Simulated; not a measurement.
# States layer by layer in Cr₂CO₂ MXene monolayer

The density of states of Cr₂CO₂ MXene monolayer, projected onto the atoms of each layer (PBE-D3(BJ), 18 × 18 k-points in the plane). Symbols along the top name the layers, the dashed line is the Fermi level. The brightest or darkest 1 % of values share one colour.

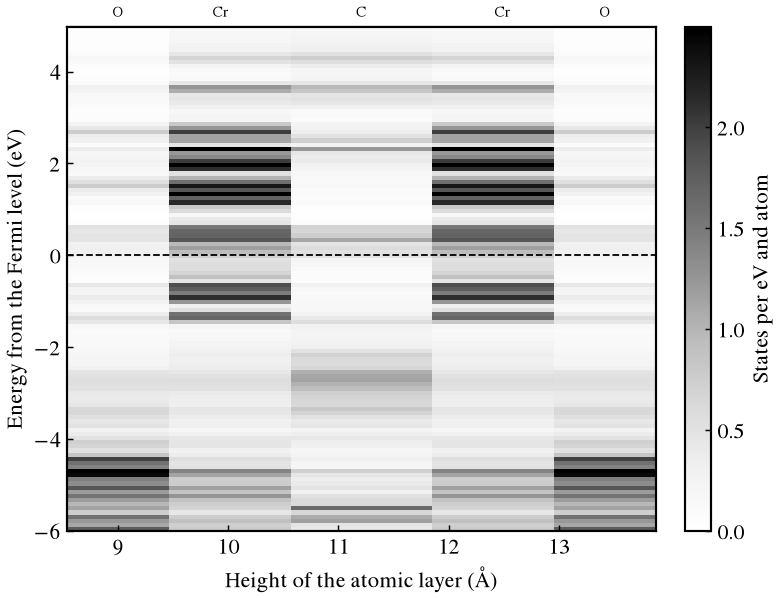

Within 1 eV of the Fermi level the Cr layers at 9.9 and 12.5 Å have the most states, 1.05 per eV and atom, and the O layers at 9.0 and 13.4 Å the fewest, 0.23. Whether such a sheet can be made isn't tested here.

Values given without a source come from calculations.

Cost of the run (SCF, bands and DOS, PBE-D3(BJ), spin-polarised, Cr2CO2, 5 atoms, k-mesh 18×18×1, cutoff 420 eV): 90 s of wall time on 2 threads of Arm Neoverse N1, shared host.
